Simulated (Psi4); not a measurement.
Run report: CsCl, excited-state calculation

- system: CsCl, SMILES [Cl][Cs]
- method: TDDFT (PBE0)/def2-SVP, RKS, core potentials def2 (Psi4 1.11)

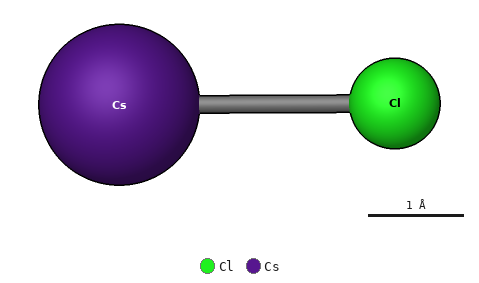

Figure 1. The structure (ball-and-stick view, seen on its broad side). Sticks mark near contacts.

Results in brief

```csv
quantity,value
outcome,converged
total energy,−480.135506 hartree
basis functions,42
HOMO,−5.68 eV
LUMO,−1.17 eV
dipole moment,9.78 D
lowest excitation,3.68 eV
hardware,"1 thread of Intel Xeon (Granite Rapids), 64 GiB of memory available, shared host"
wall time,5.1 s
peak memory,0.33 GiB
```

Input file (job.in)
```python
memory 1600 mb

molecule {
  0 1
  Cl     0.000000     0.000000     0.000000
  Cs     0.000000     0.000000     2.906272
  symmetry c1
}

set {
  basis                def2-SVP
  puream               true
  scf_type             pk
  dft_radial_points    99
  dft_spherical_points 590
  save_jk              true
}

from psi4.driver.procrouting.response.scf_response import tdscf_excitations
energy_value, wavefunction = energy("pbe0", return_wfn=True)
states = tdscf_excitations(wavefunction, states=4, tda=False)
print_variables()
```

Run as:
```bash
psi4 -n 1 job.in job.out
```

The program's output
```
Psi4 1.11 release

   => Loading Basis Set <=

    Name: DEF2-SVP
    Role: ORBITAL
    Keyword: BASIS

    !!!  WARNING: ECP capability is in beta. Please check occupations closely.  !!!

         ---------------------------------------------------------
                                   SCF
                              RKS Reference
                        1 Threads,   1525 MiB Core
         ---------------------------------------------------------

  ==> Geometry <==

    Molecular point group: c1
    Full point group: C_inf_v

    Geometry (in Angstrom), charge = 0, multiplicity = 1:

       Center              X                  Y                   Z               Mass
    ------------   -----------------  -----------------  -----------------  -----------------
         CL           0.000000000000     0.000000000000    -2.300884548728    34.968852682000
         CS           0.000000000000     0.000000000000     0.605387451272   132.905451961000

  Running in c1 symmetry.

  Rotational constants: A = ************  B =      0.07209  C =      0.07209 [cm^-1]
  Rotational constants: A = ************  B =   2161.24863  C =   2161.24863 [MHz]
  Nuclear repulsion =   27.858408721726676

  Charge       = 0
  Multiplicity = 1
  Electrons    = 26
  Nalpha       = 13
  Nbeta        = 13

  ==> Algorithm <==

  SCF Algorithm Type is PK.
  DIIS enabled.
  MOM disabled.
  Fractional occupation disabled.
  Guess Type is SAD.
  Energy threshold   = 1.00e-06
  Density threshold  = 1.00e-06
  Integral threshold = 1.00e-12

  ==> Primary Basis <==

  Basis Set: DEF2-SVP
    Blend: DEF2-SVP
    Number of shells: 18
    Number of basis functions: 42
    Number of Cartesian functions: 45
    Spherical Harmonics?: true
    Max angular momentum: 2

  Core potential: DEF2-SVP
    Number of shells: 4
    Number of ECP primitives: 10
    Number of ECP core electrons: 46
    Max angular momentum: 3

  ==> DFT Potential <==

   => LibXC <=

    Version 7.1.2

   => Composite Functional: PBE0 <=

    PBE0 Hyb-GGA Exchange-Correlation Functional

    Deriv               =              1
    GGA                 =           TRUE
    Meta                =          FALSE

    Exchange Hybrid     =           TRUE
    MP2 Hybrid          =          FALSE

   => Exchange Functionals <=

    0.7500   Perdew, Burke & Ernzerhof

   => Exact (HF) Exchange <=

    0.2500               HF

   => Correlation Functionals <=

    1.0000   Perdew, Burke & Ernzerhof

   => LibXC Density Thresholds  <==

    XC_HYB_GGA_XC_PBEH:  1.00E-15

   => Molecular Quadrature <=

    Radial Scheme          =       TREUTLER
    Pruning Scheme         =           NONE
    Nuclear Scheme         =       TREUTLER

    Blocking Scheme        =         OCTREE
    BS radius alpha        =              1
    Pruning alpha          =              1
    Radial Points          =             99
    Spherical Points       =            590
    Total Points           =         111386
    Total Blocks           =           1037
    Max Points             =            256
    Max Functions          =             42
    Weights Tolerance      =       1.00E-15

  ==> Integral Setup <==

  Using in-core PK algorithm.
   Calculation information:
      Number of atoms:                   2
      Number of AO shells:              18
      Number of primitives:             33
      Number of atomic orbitals:        45
      Number of basis functions:        42

      Integral cutoff                 1.00e-12
      Number of threads:                 1

  Performing in-core PK
  Using 816312 doubles for integral storage.
  We computed 14194 shell quartets total.
  Whereas there are 14706 unique shell quartets.

  ==> DiskJK: Disk-Based J/K Matrices <==

    J tasked:                  Yes
    K tasked:                  Yes
    wK tasked:                  No
    Memory [MiB]:             1031
    Schwarz Cutoff:          1E-12

  Cached 100.0% of DFT collocation blocks in 0.110 [GiB].

  Minimum eigenvalue in the overlap matrix is 3.0129627772E-02.
  Reciprocal condition number of the overlap matrix is 9.6201295964E-03.
    Using symmetric orthogonalization.

  ==> Pre-Iterations <==

  SCF Guess: Superposition of Atomic Densities via on-the-fly atomic UHF (no occupation information).

   -------------------------
    Irrep   Nso     Nmo
   -------------------------
     A         42      42
   -------------------------
    Total      42      42
   -------------------------

  ==> Iterations <==

                        Total Energy        Delta E     RMS |[F,P]|

   @RKS iter SAD:  -479.52111082227935   -4.79521e+02   0.00000e+00
   @RKS iter   1:  -480.05863820911003   -5.37527e-01   8.10907e-03 ADIIS/DIIS
   @RKS iter   2:  -480.00362356260052    5.50146e-02   1.04237e-02 ADIIS/DIIS
   @RKS iter   3:  -480.13417531701344   -1.30552e-01   9.30947e-04 ADIIS/DIIS
   @RKS iter   4:  -480.13544433492984   -1.26902e-03   2.39784e-04 ADIIS/DIIS
   @RKS iter   5:  -480.13550317402542   -5.88391e-05   4.25681e-05 DIIS
   @RKS iter   6:  -480.13550546778379   -2.29376e-06   5.46653e-06 DIIS
   @RKS iter   7:  -480.13550552181846   -5.40347e-08   5.55673e-07 DIIS
  Energy and wave function converged.

  ==> Post-Iterations <==

   Electrons on quadrature grid:
      Ntotal   =   26.0000001217 ; deviation = 1.217e-07

    Orbital Energies [Eh]
    ---------------------

    Doubly Occupied:

       1A   -101.527149     2A     -9.376412     3A     -7.111756
       4A     -7.111431     5A     -7.111431     6A     -1.076417
       7A     -0.677439     8A     -0.549665     9A     -0.549665
      10A     -0.535782    11A     -0.211358    12A     -0.208781
      13A     -0.208781

    Virtual:

      14A     -0.043064    15A     -0.002313    16A     -0.002313
      17A      0.006336    18A      0.030394    19A      0.030394
      20A      0.031813    21A      0.059254    22A      0.059254
      23A      0.078619    24A      0.156306    25A      0.156306
      26A      0.157284    27A      0.157284    28A      0.175131
      29A      0.274709    30A      0.274709    31A      0.365496
      32A      0.489763    33A      0.753692    34A      0.925403
      35A      0.925405    36A      0.933665    37A      0.933665
      38A      0.941330    39A      1.056477    40A      1.056477
      41A      1.243307    42A     19.878306

    Final Occupation by Irrep:
              A
    DOCC [    13 ]
    NA   [    13 ]
    NB   [    13 ]

  @RKS Final Energy:  -480.13550552181846

   => Energetics <=

    Nuclear Repulsion Energy =             27.8584087217266756
    One-Electron Energy =                -726.6934699674783360
    Two-Electron Energy =                 242.4499715175440997
    DFT Exchange-Correlation Energy =     -23.7504157936109799
    Empirical Dispersion Energy =           0.0000000000000000
    VV10 Nonlocal Energy =                  0.0000000000000000
    Total Energy =                       -480.1355055218184589

Computation Completed

Properties will be evaluated at   0.000000,   0.000000,   0.000000 [a0]

Properties computed using the SCF density matrix

 Multipole Moments:

 ------------------------------------------------------------------------------------
     Multipole            Electronic (a.u.)      Nuclear  (a.u.)        Total (a.u.)
 ------------------------------------------------------------------------------------

 L = 1.  Multiply by 2.5417464519 to convert [e a0] to [Debye]
 Dipole X            :         -0.0000000            0.0000000           -0.0000000
 Dipole Y            :         -0.0000000            0.0000000           -0.0000000
 Dipole Z            :         67.4691769          -63.6205596            3.8486173
 Magnitude           :                                                    3.8486173

 ------------------------------------------------------------------------------------

	total time  =          2 seconds =       0.03 minutes

******************************************************************************************
**********                               WARNING                                **********
**********       The names of excited state variables changed between 1.5       **********
**********     and 1.6. For a quick solution, remove the symmetry specifier     **********
**********   from the variable name. For full details, see 'Notes on Psivars'   **********
**********                        in the documentation.                         **********
******************************************************************************************

         ---------------------------------------------------------
                         TDSCF excitation energies
         ---------------------------------------------------------

  ==> Options <==

     Residual threshold  : 1.0000e-04
     Initial guess       : denominators
     Reference           : RHF
     Solver type         : RPA (Hamiltonian)

  ==> Requested Excitations <==

      4 singlet states with A symmetry

  ==> Seeking the lowest 4 singlet states with A symmetry

                        Generalized Hamiltonian Solver

  ==> Options <==

    Max number of iterations        = 60
    Eigenvector tolerance           = 1.0000e-04
    Max number of expansion vectors = 800

  => Iterations <=
                              Max[D[value]]     Max[|R|]   # vectors
  HamiltonianSolver iter   1:   1.79592e-01  8.33621e-02     16
  HamiltonianSolver iter   2:   2.64400e-03  2.27341e-02     24
  HamiltonianSolver iter   3:   1.03131e-04  3.71955e-03     32
  HamiltonianSolver iter   4:   3.93158e-06  5.97065e-04     40
  HamiltonianSolver iter   5:   6.03270e-08  6.22716e-05     48      Converged

******************************************************************************************
**********                               WARNING                                **********
**********  Length-gauge rotatory strengths are **NOT** gauge-origin invariant  **********
******************************************************************************************

                                    Excitation Energy         Total Energy        Oscillator Strength             Rotatory Strength
     #   Sym: GS->ES (Trans)        au              eV              au          au (length)    au (velocity)    au (length)    au (velocity)
    ---- -------------------- --------------- --------------- --------------- --------------- --------------- --------------- ---------------
     1        A->A (1 A)       0.13506         3.67520        -480.00044       0.0084          0.0113          0.0000         -0.0000
     2        A->A (1 A)       0.13506         3.67520        -480.00044       0.0084          0.0113         -0.0000          0.0000
     3        A->A (1 A)       0.13959         3.79846        -479.99591       0.0493          0.0375          0.0000          0.0000
     4        A->A (1 A)       0.17928         4.87842        -479.95623       0.0198          0.0019         -0.0000         -0.0000

Contributing excitations and de-excitations
Only contributions with abs(coeff) > 1.00e-01 will be printed:

Excited State    1 (1 A):   0.13506 au   337.35 nm f = 0.0084
  Sums of squares: Xssq =  1.000054e+00; Yssq =  5.401759e-05; Xssq - Yssq =  1.000000e+00
     12a  ->  14a    -0.989825 (97.975%)
     12a  ->  17a    -0.125386 ( 1.572%)

Excited State    2 (1 A):   0.13506 au   337.35 nm f = 0.0084
  Sums of squares: Xssq =  1.000054e+00; Yssq =  5.401759e-05; Xssq - Yssq =  1.000000e+00
     13a  ->  14a     0.989825 (97.975%)
     13a  ->  17a     0.125386 ( 1.572%)

Excited State    3 (1 A):   0.13959 au   326.41 nm f = 0.0493
  Sums of squares: Xssq =  1.000749e+00; Yssq =  7.488448e-04; Xssq - Yssq =  1.000000e+00
     11a  ->  14a    -0.984252 (96.875%)
     11a  ->  17a    -0.151162 ( 2.285%)

Excited State    4 (1 A):   0.17928 au   254.15 nm f = 0.0198
  Sums of squares: Xssq =  1.000093e+00; Yssq =  9.339421e-05; Xssq - Yssq =  1.000000e+00
     11a  ->  17a     0.106233 ( 1.129%)
     12a  ->  15a    -0.551034 (30.364%)
     12a  ->  16a    -0.436061 (19.015%)
     13a  ->  15a     0.436061 (19.015%)
     13a  ->  16a    -0.551034 (30.364%)

******************************************************************************************
**********                               WARNING                                **********
**********       The names of excited state variables changed between 1.5       **********
**********     and 1.6. For a quick solution, remove the symmetry specifier     **********
**********   from the variable name. For full details, see 'Notes on Psivars'   **********
**********                        in the documentation.                         **********
******************************************************************************************

  Variable Map:
  ----------------------------------------------------------------------------
  "CURRENT ENERGY"              =>    -480.135505521818
  "CURRENT REFERENCE ENERGY"    =>    -480.135505521818
  "DD SOLVATION ENERGY"         =>       0.000000000000
  "DFT FUNCTIONAL TOTAL ENERGY" =>    -480.135505521818
  "DFT TOTAL ENERGY"            =>    -480.135505521818
  "DFT VV10 ENERGY"             =>       0.000000000000
  "DFT XC ENERGY"               =>     -23.750415793611
  "GRID ELECTRONS ALPHA"        =>      13.000000060862
  "GRID ELECTRONS BETA"         =>      13.000000060862
  "GRID ELECTRONS TOTAL"        =>      26.000000121725
  "NUCLEAR REPULSION ENERGY"    =>      27.858408721727
  "ONE-ELECTRON ENERGY"         =>    -726.693469967478
  "PCM POLARIZATION ENERGY"     =>       0.000000000000
  "PE ENERGY"                   =>       0.000000000000
  "SCF ITERATION ENERGY"        =>    -480.135505521818
  "SCF ITERATIONS"              =>       7.000000000000
  "SCF TOTAL ENERGY"            =>    -480.135505521818
  "TWO-ELECTRON ENERGY"         =>     242.449971517544
  "XC GRID RADIAL POINTS"       =>      99.000000000000
  "XC GRID SPHERICAL POINTS"    =>     590.000000000000
  "XC GRID TOTAL POINTS"        =>  111386.000000000000

  Array Variable Map:
  ----------------------------------------------------------------------------
  "CURRENT DIPOLE"              =>      -0.000000000000 ... 3.848617302302 1 by 3
  "SCF DIPOLE"                  =>      -0.000000000000 ... 3.848617302302 1 by 3
  "SCF TOTAL ENERGIES"          =>    -479.521110822279 ... -480.135505521818 1 by 8

    Psi4 run time: 0:00:04.12
```

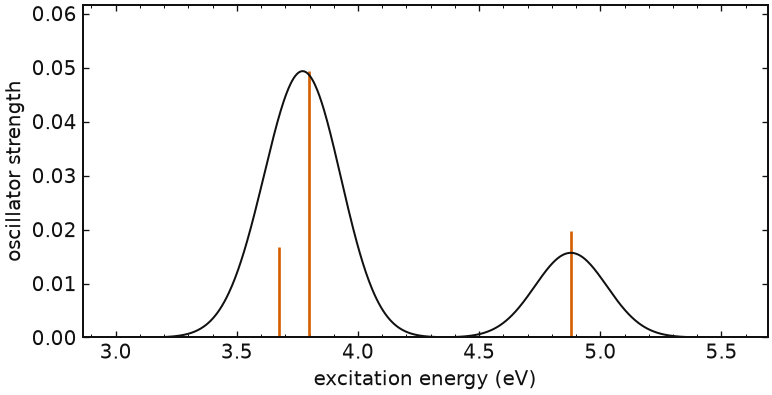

Figure 2. Computed excitations as sticks (degenerate states added up, dark ones marked on the axis), with a Gaussian envelope of 0.35 eV full width at half maximum, scaled to the tallest. Of the 4 states the lowest lies at 3.68 eV (f = 0.008); the strongest line is at 3.80 eV, or 326 nm (f = 0.049).

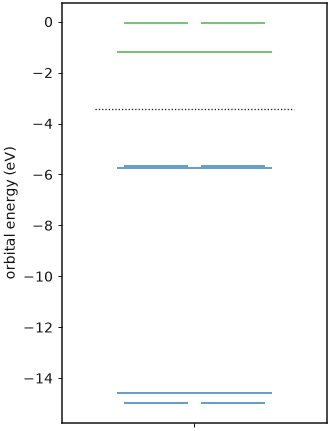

Figure 3. Orbital energies near the frontier; the dotted line parts filled from empty levels, and levels within 0.02 eV of each other stand side by side. Highest filled −5.68 eV, lowest empty −1.17 eV, 4.51 eV apart.
